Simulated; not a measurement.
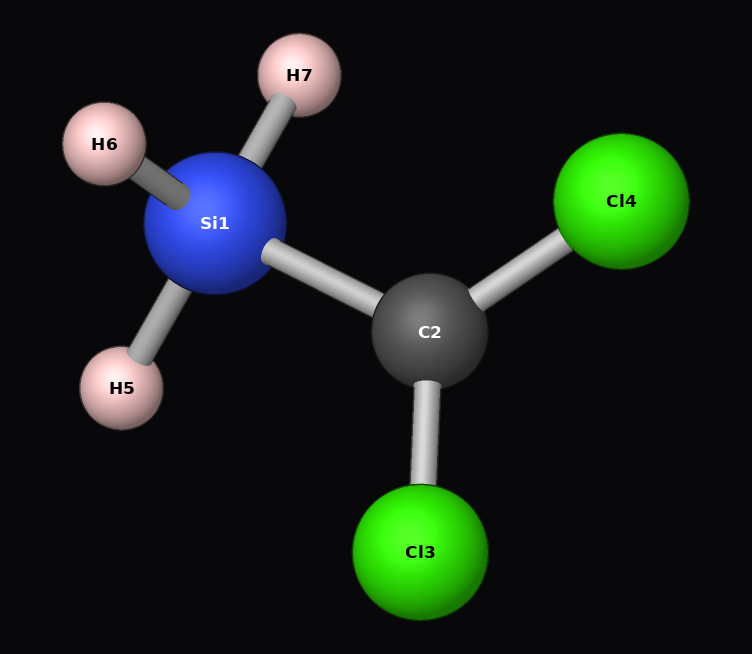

The questions are on Mulliken charges. The species has charge +1 and is a spin singlet. Computed geometry: PBE-D4/def2-SVP optimisation. No frequency run is at hand to confirm it as a minimum. Level of theory: RKS PBE-D4/def2-SVP.

> Which atom carries the highest charge (most positive or least negative)?

Si1 (0.44 e).

> And the lowest?

C2 (−0.13 e).

List the Mulliken charges.

```tsv
atom	value (e)
Si1	0.44
C2	−0.13
Cl3	0.28
Cl4	0.28
H5	0.04
H6	0.06
H7	0.04
```

Mulliken values depend strongly on the basis set and can even reverse the polarity of a bond.

A run of the calculation behind this (7 atoms in its input) took 12 s of wall time on 2 threads of Arm Neoverse V2. The host was shared, so the time is rough. The program was a development build.
